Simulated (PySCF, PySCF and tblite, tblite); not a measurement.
# C₅H₉N: conformers and averaged spectra, part 4 of 4

PySCF and tblite. Atoms count from 0.

## (19) The ensemble: properties at wB97X-D/pcSseg-1 in chloroform

What the job is given:

```
{"job": {"study": "conf", "smiles": "CCCCC#N", "search": {"seed": 670, "n_embed": 90, "ff_keep": 18, "window": 3.0, "nmax": 10, "temps": [200, 250, 298.15, 350, 400], "t_ref": 298.15, "order": 0.0005}, "level": {"nmr": {"xc": "wB97X-D", "basis": "pcSseg-1", "solvent": "chloroform"}, "sp": {"xc": "PBE0", "basis": "def2-SVP", "solvent": "chloroform"}, "j": {"xc": "B3LYP", "basis": {"default": "6-31G*", "H": "pcJ-1"}, "nuclei": ["H", "F", "P", "Si", "B"]}}, "kind": "conf"}, "charge": 0, "multiplicity": 1}
C      1.949898    -0.808508    -0.076214
C      0.588327    -0.455140     0.508412
C     -0.105764     0.634456    -0.305726
C     -1.481413     0.992420     0.272073
C     -2.384509    -0.127525     0.198249
N     -3.094366    -1.021000     0.129389
H      1.844192    -1.178387    -1.093630
H      2.431870    -1.579214     0.519885
H      2.597065     0.066103    -0.094838
H      0.714015    -0.113346     1.539116
H     -0.043323    -1.346269     0.528406
H     -0.224400     0.296619    -1.337956
H      0.513327     1.534634    -0.316130
H     -1.923854     1.823614    -0.284737
H     -1.385478     1.289531     1.320774
```

Standard output:

```text
conformer  sym    E(xTB)   E(DFT)   G(298.15 K)  weight  dipole/D
    1     C1      0.000    0.000    0.000   0.4077    4.566
    2     Cs      0.104    0.104    0.394   0.2096    4.781
    3     C1      0.543    0.591    0.613   0.1450    4.813
    4     C1      0.479    0.254    0.397   0.2086    4.552
    5     C1      0.746    1.351    1.562   0.0292    4.610

mean shielding (ppm) by class
class atoms           200 K      250 K   298.15 K      350 K      400 K
  0 C  0             171.65    171.747     171.81    171.858    171.891
  1 C  1            161.387    161.447    161.476     161.49    161.496
  2 C  2            155.306    155.357    155.396     155.43    155.457
  3 C  3            169.981    170.116    170.207    170.277    170.328
  4 C  4             56.921     56.903     56.882     56.859     56.838
  5 N  5            -13.415    -13.412    -13.416    -13.425    -13.436
  6 H  6,7,8         30.741     30.743     30.744     30.744     30.744
  7 H  9,10          30.324     30.321     30.318     30.316     30.315
  8 H  11,12           30.2     30.191     30.185      30.18     30.175
  9 H  13,14         29.369     29.372     29.374     29.376     29.378
```

Run time: 5.1 min. Hardware: 1 thread of Intel Xeon Platinum 8259CL at 2.50GHz, shared host. This counts the runs that the step sums up.

The search (ETKDG, MMFF94s, GFN2-xTB) embedded 90 structures, kept 5 distinct ones after the force field and 5 after xTB; 5 were carried on (window 3.0 kcal/mol at the search's own energies). Energies: PBE0/def2-SVP in chloroform with D3(BJ).

Conformer by conformer (298 K):

| no. | group | mirror pair | ΔE xTB | ΔE DFT | ΔG | weight (%) | μ (D) | C0–C1–C2–C3 (°) | C1–C2–C3–C4 (°) | A, B, C (GHz) |
| --- | --- | --- | --- | --- | --- | --- | --- | --- | --- | --- |
| 1 | C1 | yes | 0.00 | 0.00 | 0.00 | 40.8 | 4.57 | 180 | -64 | 7.72, 1.83, 1.59 |
| 2 | Cs | no | 0.10 | 0.10 | 0.39 | 21.0 | 4.78 | 180 | -180 | 14.99, 1.36, 1.29 |
| 3 | C1 | yes | 0.54 | 0.59 | 0.61 | 14.5 | 4.81 | -66 | -175 | 12.16, 1.51, 1.44 |
| 4 | C1 | yes | 0.48 | 0.25 | 0.40 | 20.9 | 4.55 | 66 | 60 | 6.23, 2.13, 1.92 |
| 5 | C1 | yes | 0.75 | 1.35 | 1.56 | 2.9 | 4.61 | -67 | 80 | 5.43, 2.62, 1.93 |

Energies in kcal/mol. ΔG holds xTB vibrations and rotation, symmetry numbers and mirror pairs.

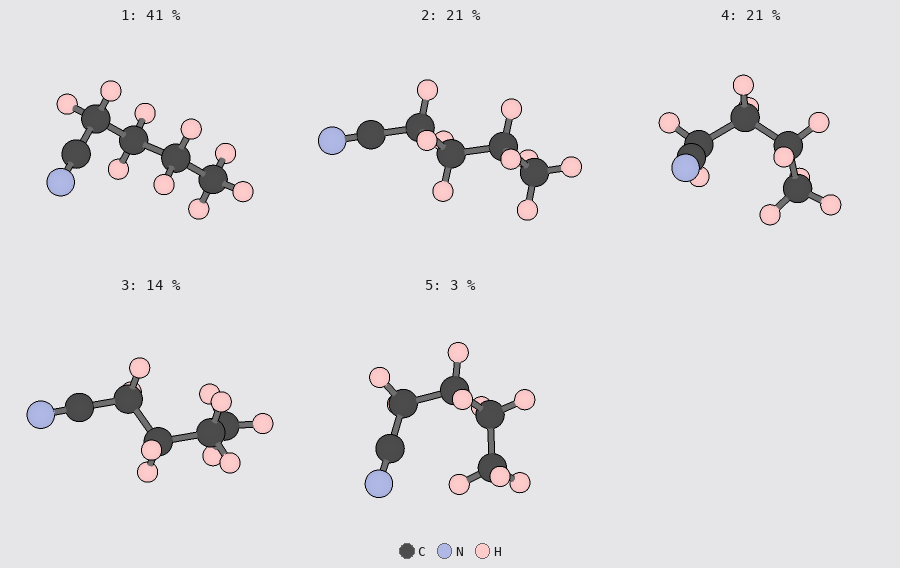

The conformers with their weights.

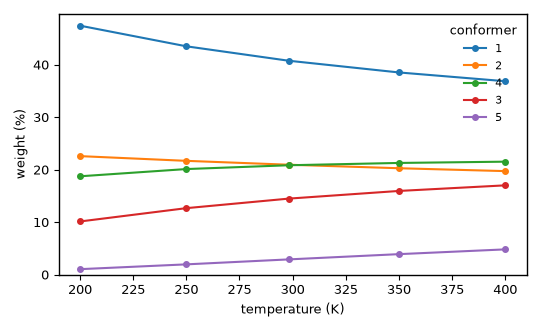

Weights against temperature.

How the weights hang on the way they are made:

| scheme | 1 | 2 | 4 | 3 | 5 | mean μ (D) |
| --- | --- | --- | --- | --- | --- | --- |
| DFT free energy | 41 | 21 | 21 | 14 | 3 | 4.64 |
| DFT energy, symmetry counted | 39 | 16 | 26 | 15 | 4 | 4.64 |
| DFT energy alone | 34 | 28 | 22 | 12 | 3 | 4.66 |
| xTB energy, symmetry counted | 39 | 16 | 17 | 16 | 11 | 4.64 |
| xTB free energy | 41 | 21 | 14 | 16 | 8 | 4.65 |
| lowest conformer only | 100 | 0 | 0 | 0 | 0 | 4.57 |
| equal weights | 20 | 20 | 20 | 20 | 20 | 4.66 |
| conformers found from three starts alone | 74 | 0 | 0 | 26 | 0 | 4.63 |

Shifts against references run at the same level (¹H TMS 31.81, ¹³C TMS 187.7 ppm of shielding), by class of atoms, at 298 K:

| atoms | environment | no. 1 | no. 2 | no. 4 | average |
| --- | --- | --- | --- | --- | --- |
| C4 | nitrile carbon | 130.9 | 130.9 | 130.1 | 130.8 |
| C2 | sp3 CH2 | 32.4 | 34.1 | 30.6 | 32.3 |
| C1 | sp3 CH2 | 26.8 | 27.9 | 23.3 | 26.2 |
| C3 | sp3 CH2 α to a nitrile | 18.9 | 18.3 | 15.1 | 17.5 |
| C0 | methyl carbon | 16.8 | 16.9 | 14.0 | 15.9 |
| H13, H14 | hydrogen on an sp3 CH2 α to a nitrile | 2.48 | 2.33 | 2.56 | 2.44 |
| H11, H12 | hydrogen on an sp3 CH2 | 1.54 | 1.63 | 1.68 | 1.63 |
| H9, H10 | hydrogen on an sp3 CH2 | 1.51 | 1.31 | 1.65 | 1.49 |
| H6, H7, H8 | hydrogen on a methyl carbon | 1.10 | 1.10 | 1.01 | 1.07 |
| N5 | nitrile nitrogen | -14.1 (σ) | -11.4 (σ) | -14.8 (σ) | -13.4 (σ) |

Couplings (Hz, B3LYP/6-31G*+pcJ-1; one pair named for each class), from conformers that hold 100 % of the weight:

| pair | bonds | no. 1 | no. 2 | no. 4 | average |
| --- | --- | --- | --- | --- | --- |
| H13–H14 | 2 | -17.5 | -17.2 | -17.8 | -17.5 |
| H6–H7 | 2 | -13.8 | -13.9 | -13.9 | -13.9 |
| H11–H12 | 2 | -13.5 | -13.6 | -14.0 | -13.7 |
| H9–H10 | 2 | -13.2 | -12.9 | -14.5 | -13.6 |
| H9–H11 | 3 | 12.8 | 12.9 | 2.5 | 8.9 |
| H11–H14 | 3 | 9.4 | 4.2 | 9.3 | 7.5 |
| H6–H9 | 3 | 7.3 | 7.3 | 7.5 | 7.4 |
| H11–H13 | 3 | 3.2 | 13.9 | 4.2 | 7.2 |
| H9–H12 | 3 | 4.0 | 4.0 | 8.9 | 5.8 |

Effective distances for nuclear Overhauser effects, ⟨r⁻⁶⟩^(−1/6) over all pairs of two classes (Å): H6···H9 2.60; H11···H13 2.61; H9···H11 2.62; H6···H11 2.98; H9···H13 2.98; H6···H13 3.44.

## (20) Summary of results

The summary covers parts 1 to 4.

| quantity | value |
| --- | --- |
| conformers | 5; the first in weight is no. 1 (C1), 41 % at 298 K |
| root-mean-square dipole | 4.65 D |
| averaged ¹³C shifts (wB97X-D/pcSseg-1 in chloroform) | 130.8, 32.3, 26.2, 17.5, 15.9 ppm |
| averaged ¹H shifts (wB97X-D/pcSseg-1 in chloroform) | 2.44, 1.63, 1.49, 1.07 ppm |

In words: Conformer 1 leads with 41 % at 298 K, and its share goes from 47 % at 200 K to 37 % at 400 K. Among conformers over 5 %, C1 differs by 4.6 ppm, while the average moves by 0.1 ppm from 200 to 400 K. Among vicinal couplings, H11–H13 differs most between the conformers listed (3.2 for no. 1, 13.9 for no. 2, 4.2 for no. 4; average 7.2 Hz).
